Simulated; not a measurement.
## Vibrations of species on Si(100)-2x1 dimers

Aim: bond lengths and vibrational modes of species bound on Si(100)-2x1 dimers.

Calculated with an electronic-structure code; DFT PBE, scalar-relativistic, plane waves, PAW; PAW set soft_1.

**1. The bulk crystal behind the slab**

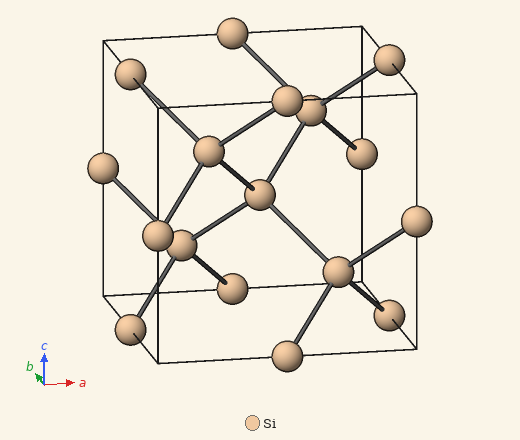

The cell as given, slightly off an axis (silicon light orange). This picture shows the conventional cell, with its axes. Some periodic images of atoms are drawn too.

**2. Relaxation of the host**

The host crystal is relaxed at the same level, and its volume sets the scale of the cells that follow.

Contents of input.yaml:

```yaml
crystal:
  lattice:
    - [0.0, 2.725, 2.725]
    - [2.725, 0.0, 2.725]
    - [2.725, 2.725, 0.0]
  atoms:
    - { symbol: Si, position: [0.0, 0.0, 0.0] }
    - { symbol: Si, position: [0.25, 0.25, 0.25] }
kpoints:
  mp_grid: { grid: [10, 10, 10] }
hamiltonian:
  xc: pbe
  pseudopotentials: { kind: paw, paw: { folder: soft_1 } }
scf:
  occupations: { method: gaussian, width: 0.02 }
output:
  forces: true
  stress: true
  eigenvalues: true
relax:
  adjacent_minimum: "off"
  f_tol: 0.002
  max_steps: 60
  cell: { stress_tol: 0.02 }
```

Run with:

```console
$ dft run input.yaml --threads 8 --pin off --max-ram 20480MiB --backend cpu --events-out ev --progress --plain --runs-dir out
```

Numbers of over 12 decimals in the logs are rounded to 6 here.

Output:

```text
The last accepted step is kept in <dir> (removed where the run ends without a failure and the disk answers)
Engine: dft, aarch64-unknown-linux-gnu
Pseudopotentials: kind: paw
Pseudopotential: Si, paw, valence charge 4, recommended cutoff 420 eV (normal), soft_1/Si.paw
Functional definition: PBE
  parameter kappa = 0.804
  parameter beta = 0.066725
  exchange = pbe_x(kappa = kappa, mu = beta*pi^2/3)
[...]
--- Relaxed structure (3 steps of the walk, 3 accepted, 1 SCFs on fresh bases) ---
  F+E_penalty+E_count = -1271.62301785 eV   max|allowed force component| = 7.517e-17 eV/Å   (the final SCF, on the basis selected at the relaxed cell)
  cell:  # Å, volume = 40.9115 Å³
    - [0, 2.734880, 2.734880]
    - [2.734880, 0, 2.734880]
    - [2.734880, 2.734880, 0]
  atoms:
    - { symbol: Si, position: [0, 0, 0] }
    - { symbol: Si, position: [0.25, 0.25, 0.25] }
[key lines of the parts left out:]
SCF converged after 4 iterations
Free energy (F): -1271.623018 eV
Fermi energy:    6.304617 eV
P = ⅓ Tr σ = 0.0045 GPa (0.045 kbar)
```

Run time: 1.6 s. Hardware: 8 threads of Arm Neoverse N1, shared host; peak memory 0.29 GiB; 8.6 s of CPU time.

Relaxation path:

| step | energy less that of the first step (eV) | largest force component (eV/Å) | pressure (GPa) | volume (Å³) |
| --- | --- | --- | --- | --- |
| 1 | 0.0000 | 0.0000 | 0.99 | 40.47 |
| 2 | -0.0013 | 0.0000 | 0.24 | 40.81 |
| 3 | -0.0014 | 0.0000 | 0.00 | 40.91 |
| 4* | -0.0014 | 0.0000 | 0.00 | 40.91 |

Relaxation steps marked * repeat the geometry before them on a plane-wave basis chosen anew for their cell, so energy and pressure can jump there.

The run keeps the 48 symmetry operations that it works with, so distortions that break them were not tested.

| conventional cell, symmetrised | before | after | change |
| --- | --- | --- | --- |
| a (Å) | 5.450 | 5.470 | +0.4 % |
| b (Å) | 5.450 | 5.470 | +0.4 % |
| c (Å) | 5.450 | 5.470 | +0.4 % |
| volume (Å³/atom) | 20.23 | 20.46 | +1.1 % |

The relaxed structure:

```xyz
2
Lattice="0.0000 2.7349 2.7349 2.7349 0.0000 2.7349 2.7349 2.7349 0.0000" Properties=species:S:1:pos:R:3 pbc="T T T"
Si    0.0000    0.0000    0.0000
Si    1.3674    1.3674    1.3674
```

This step gave:

* pressure: 0.004525 GPa
* gap on the k-mesh: 0.6174 eV
* volume per atom: 20.46 Å³

The forces vanish by symmetry.

The cell grew by 1.1 % in volume.

**3. Letting the atoms settle: Br on both atoms of the dimer**

The slab carries Br on both atoms of the dimer. Its plane takes the lattice constant of the bulk relaxed at this level. The lowest layers and the H atoms that close the back face are held, and the other atoms relax. The program lengthens the typed cell of 26.2 Å along the normal to 46.0 Å, as its cut-off of the electrostatics needs, and moves no atom.

System of this step: Br on both atoms of the dimer on Si(100)-2x1 dimers. The cell holds 20 atoms: 14 Si, 4 H and 2 Br. Cell: a = 7.735 Å, b = 3.868 Å, c = 46.029 Å, α = 90.0°, β = 90.0°, γ = 90.0°. It derives from Si. Vacuum lies along c.

Contents of input.yaml:

```yaml
crystal:
  lattice:
    - [7.7354058354, 0.0, 0.0]
    - [0.0, 3.8677029177, 0.0]
    - [0.0, 0.0, 26.1691015689]
  atoms:
    - { symbol: Si, position: [0.0, 0.0, 0.32078] }
    - { symbol: Si, position: [0.5, 0.0, 0.32078] }
    - { symbol: Si, position: [0.25, 0.0, 0.373034] }
    - { symbol: Si, position: [0.75, 0.0, 0.373034] }
    - { symbol: Si, position: [0.25, 0.5, 0.425288] }
    - { symbol: Si, position: [0.75, 0.5, 0.425288] }
    - { symbol: Si, position: [0.0, 0.5, 0.477542] }
    - { symbol: Si, position: [0.5, 0.5, 0.477542] }
    - { symbol: Si, position: [0.0, 0.0, 0.529796] }
    - { symbol: Si, position: [0.5, 0.0, 0.529796] }
    - { symbol: Si, position: [0.25, 0.0, 0.58205] }
    - { symbol: Si, position: [0.75, 0.0, 0.58205] }
    - { symbol: Si, position: [0.346175, 0.5, 0.628551] }
    - { symbol: Si, position: [0.653825, 0.5, 0.628551] }
    - { symbol: H, position: [0.0, 0.317043, 0.287637] }
    - { symbol: H, position: [0.0, 0.682957, 0.287637] }
    - { symbol: H, position: [0.5, 0.317043, 0.287637] }
    - { symbol: H, position: [0.5, 0.682957, 0.287637] }
    - { symbol: Br, position: [0.249056, 0.5, 0.712363] }
    - { symbol: Br, position: [0.750944, 0.5, 0.712363] }
  periodic: [true, true, false]
kpoints:
  mp_grid: { grid: [4, 8, 1] }
hamiltonian:
  xc: pbe
  pseudopotentials: { kind: paw, paw: { folder: soft_1 } }
scf:
  occupations: { method: gaussian, width: 0.03 }
output:
  forces: true
  eigenvalues: true
relax:
  adjacent_minimum: "off"
  f_tol: 0.003
  max_steps: 120
  constraints: [{ sites: [0, 1, 2, 3, 14, 15, 16, 17] }]
```

Output:

```text
Warning: crystal.periodic: the lattice vector that does not repeat stood 0.000° off the slab's normal, 26.169 Å along it as the deck builds it. The run solves the slab on a vector along the normal, 46.029 Å long, with every atom where it was (on the deck's vector they left 15.05 Å outside them, and the widest stretch free of ions among them is 2.19 Å). A fractional position that the run reports is one of the run's ce [...]
[...]
crystal.periodic: the lattice vector that does not repeat stood 0.000° off the slab's normal, 26.169 Å along it as the deck builds it. The run solves the slab on a vector along the normal, 46.029 Å long, with every atom where it was (on the deck's vector they left 15.05 Å outside them, and the widest stretch free of ions among them is 2.19 Å). A fractional position that the run reports is one of the run's cell, which [...]
[...]
Crystal: 20 atoms, lattice volume = 1377.119 Å³
Basis set: ecut = 420 eV, 26997 PW (Γ), exchange–correlation on 108×54×640 points (8 copies of the dense FFT grid, shifted against one another)
Bands: 57, of which v1, the nominal top of the filled ones, is band 37 counted from 1 (36 counted from 0)
Symmetry: 4 space group operations
[...]
k-points: 15 of 32
[...]
SCF iter   1: F=—  HF=-14534.081175 eV  |F-HF|=—  |Δ(HF+E_count)|=         —  Δρ=2.67e-2  dr2=9.18e0  ethr=3.10e-3  ⟨swp⟩=11.5  Hψ=6424  notcnv=0  defer=57
[...]
SCF iter  13: F=-14531.605346 eV  HF=-14531.605346 eV  |F-HF|=2.12e-8  |Δ(HF+E_count)|=   2.06e-8  Δρ=1.52e-6  dr2=6.72e-8  ethr=3.04e-10  ⟨swp⟩=25.0  Hψ=8021  notcnv=0
SCF 1 converged in 13 iterations: F = -14531.605346 eV  dr2 = 6.72e-8
[...]
relax step   1: F+E_penalty+E_count = -14531.60534597 eV  Δ(F+E_penalty+E_count) = +0.000e0 eV  max|allowed force component| = 1.076e0 eV/Å  Δτ_max = 0.0000 Å  (13 SCF iters, dr2 threshold 2.25e-7 eV, accepted)
[...]
SCF iter   6: F=-14531.819615 eV  HF=-14531.819626 eV  |F-HF|=1.17e-5  |Δ(HF+E_count)|=   3.38e-5  Δρ=6.65e-5  dr2=6.62e-5  ethr=9.77e-8  ⟨swp⟩=22.3  Hψ=7969  notcnv=0
SCF 2 converged in 6 iterations: F = -14531.819615 eV  dr2 = 6.62e-5
relax step   2: F+E_penalty+E_count = -14531.81961475 eV  Δ(F+E_penalty+E_count) = -2.143e-1 eV  max|allowed force component| = 1.124e-1 eV/Å  Δτ_max = 0.1287 Å  (6 SCF iters, dr2 threshold 7.23e-5 eV, accepted)
SCF iter   1: F=—  HF=-14531.825959 eV  |F-HF|=—  |Δ(HF+E_count)|=         —  Δρ=8.03e-4  dr2=9.15e-3  ethr=2.38e-4  ⟨swp⟩=3.9  Hψ=1871  notcnv=0  defer=203
[...]
SCF iter   7: F=-14531.824264 eV  HF=-14531.824264 eV  |F-HF|=1.70e-7  |Δ(HF+E_count)|=   5.28e-7  Δρ=5.10e-6  dr2=6.90e-7  ethr=1.07e-9  ⟨swp⟩=19.0  Hψ=7099  notcnv=0
SCF 3 converged in 7 iterations: F = -14531.824264 eV  dr2 = 6.90e-7
relax step   3: F+E_penalty+E_count = -14531.82426361 eV  Δ(F+E_penalty+E_count) = -4.649e-3 eV  max|allowed force component| = 2.542e-2 eV/Å  Δτ_max = 0.0539 Å  (7 SCF iters, dr2 threshold 7.90e-7 eV, accepted)
[...]
relax step   4: F+E_penalty+E_count = -14531.82456606 eV  Δ(F+E_penalty+E_count) = -3.024e-4 eV  max|allowed force component| = 7.461e-3 eV/Å  Δτ_max = 0.0084 Å  (7 SCF iters, dr2 threshold 4.04e-8 eV, accepted)
SCF iter   1: F=—  HF=-14531.824656 eV  |F-HF|=—  |Δ(HF+E_count)|=         —  Δρ=9.96e-6  dr2=1.71e-6  ethr=1.32e-8  ⟨swp⟩=2.2  Hψ=1697  notcnv=0
[...]
SCF iter   5: F=-14531.824572 eV  HF=-14531.824572 eV  |F-HF|=7.99e-10  |Δ(HF+E_count)|=   1.50e-8  Δρ=5.20e-7  dr2=5.99e-9  ethr=1.22e-11  ⟨swp⟩=10.4  Hψ=5403  notcnv=0
SCF 5 converged in 5 iterations: F = -14531.824572 eV  dr2 = 5.99e-9
relax step   5: F+E_penalty+E_count = -14531.82457186 eV  Δ(F+E_penalty+E_count) = -5.806e-6 eV  max|allowed force component| = 4.636e-4 eV/Å  Δτ_max = 0.0004 Å  (5 SCF iters, accepted)
SCF converged after 5 iterations
Free energy (F): -14531.824572 eV
[...]
Internal energy: -14531.824572 eV  (E = F + TS)
E sigma→0 (E₀):  -14531.824572 eV
Fermi energy:    -4.735167 eV
[...]
--- Forces (eV/Å), atoms counted from 1 ---
  atom   1  Si     0.00000000     0.00000000     0.09032114
  atom   2  Si     0.00000000     0.00000000     0.18240001
  atom   3  Si    -0.21024230     0.00000000    -0.15632510
  atom   4  Si     0.21024230     0.00000000    -0.15632510
  atom   5  Si     0.00000348     0.00000000     0.00015647
  atom   6  Si    -0.00000348     0.00000000     0.00015647
  atom   7  Si     0.00000000     0.00000000    -0.00002941
  atom   8  Si     0.00000000     0.00000000    -0.00033109
  atom   9  Si     0.00000000     0.00000000     0.00000064
  atom  10  Si     0.00000000     0.00000000     0.00000937
  atom  11  Si    -0.00010686     0.00000000     0.00000974
  atom  12  Si     0.00010686     0.00000000     0.00000974
  atom  13  Si     0.00046357     0.00000000     0.00040056
  atom  14  Si    -0.00046357     0.00000000     0.00040056
  atom  15  H      0.00000000    -0.58623075    -0.00013181
  atom  16  H      0.00000000     0.58623075    -0.00013181
  atom  17  H      0.00000000    -0.57832401     0.01998223
  atom  18  H      0.00000000     0.57832401     0.01998223
  atom  19  Br     0.00002062     0.00000000    -0.00027394
  atom  20  Br    -0.00002062     0.00000000    -0.00027394
  max |Σ_I F_I| component: 6.94e-6 eV/Å
--- Band table (eV; the first three rows and the last of 15) ---
  k-point 0: bands = [... 33 lower, -5.7800, -5.5412, -5.5058, -5.3567, -4.2181, -3.9621, -3.5507, -3.0732, ... 16 higher]
  k-point 1: bands = [... 33 lower, -6.0048, -5.9539, -5.6050, -5.5331, -3.7883, -3.2315, -3.0361, -2.5522, ... 16 higher]
  k-point 2: bands = [... 33 lower, -6.2822, -6.2360, -5.9148, -5.5689, -3.4098, -3.1464, -2.9781, -2.9327, ... 16 higher]
  k-point 14: bands = [... 33 lower, -7.0205, -6.7103, -6.6603, -6.3130, -3.4160, -3.3809, -3.3043, -3.0069, ... 16 higher]
  ° read free of the cell's end (the report's vacuum.weakly_bound_levels)
--- Relaxed structure (5 steps of the walk, 5 accepted, 0 SCFs on fresh bases) ---
  F+E_penalty+E_count = -14531.82457186 eV   max|allowed force component| = 4.636e-4 eV/Å
  cell:  # Å, volume = 1377.1190 Å³
    - [7.7354058354, 0.0, 0.0]
    - [0.0, 3.8677029177, 0.0]
    - [0.0, 0.0, 46.029396]
  atoms:
    - { symbol: Si, position: [0.0, 0.0, 0.182373] }
    - { symbol: Si, position: [0.5, 0.0, 0.182373] }
    - { symbol: Si, position: [0.25, 0.0, 0.212081] }
    - { symbol: Si, position: [0.75, 0.0, 0.212081] }
    - { symbol: Si, position: [0.246105, 0.5, 0.241695] }
    - { symbol: Si, position: [0.753895, 0.5, 0.241695] }
    - { symbol: Si, position: [0.0, 0.5, 0.273018] }
    - { symbol: Si, position: [0.5, 0.5, 0.269649] }
    - { symbol: Si, position: [0.0, 0.0, 0.303524] }
    - { symbol: Si, position: [0.5, 0.0, 0.298536] }
    - { symbol: Si, position: [0.262230, 0.0, 0.330834] }
    - { symbol: Si, position: [0.737770, 0.0, 0.330834] }
    - { symbol: Si, position: [0.343167, 0.5, 0.357184] }
    - { symbol: Si, position: [0.656833, 0.5, 0.357184] }
    - { symbol: H, position: [0.0, 0.317043, 0.163530] }
    - { symbol: H, position: [0.0, 0.682957, 0.163530] }
    - { symbol: H, position: [0.5, 0.317043, 0.163530] }
    - { symbol: H, position: [0.5, 0.682957, 0.163530] }
    - { symbol: Br, position: [0.249166, 0.5, 0.403174] }
    - { symbol: Br, position: [0.750834, 0.5, 0.403174] }
```

Run time: 2.7 min. Hardware: 8 threads; peak memory 3.5 GiB.

The steps of the relaxation:

| step | energy less that of the first step (eV) | largest force component (eV/Å) |
| --- | --- | --- |
| 1 | 0.0000 | 1.0758 |
| 2 | -0.2143 | 0.1124 |
| 3 | -0.2189 | 0.0254 |
| 4 | -0.2192 | 0.0075 |
| 5 | -0.2192 | 0.0005 |

The run keeps the 4 symmetry operations that it works with, so distortions that break them were not tested.

The atoms that moved most (Å):

| atom | dx | dy | dz | length |
| --- | --- | --- | --- | --- |
| Si10 | 0.000 | 0.000 | -0.123 | 0.123 |
| Si9 | 0.000 | 0.000 | 0.107 | 0.107 |
| Si12 | -0.095 | 0.000 | -0.004 | 0.095 |
| Si11 | 0.095 | 0.000 | -0.004 | 0.095 |
| Si8 | 0.000 | 0.000 | -0.085 | 0.085 |
| Br19 | 0.001 | 0.000 | -0.084 | 0.084 |
| Br20 | -0.001 | 0.000 | -0.084 | 0.084 |
| Si7 | 0.000 | 0.000 | 0.070 | 0.070 |

This step gave:

```yaml
gap_on_the_k_mesh: 1.034 eV
```

The largest force component left on a free atom is 0.46 meV/Å.

[end of part 1 of 3]

[Logs are printed without paths, hosts, clocks, repeated set-up lines and the standing remarks that a program may print on its own settings, such as how far it seeks lower states.]

[Hosts, paths, dates, database ids (printed as entryN), source tags and the programs' standing remarks are cut or masked in the printed files.]
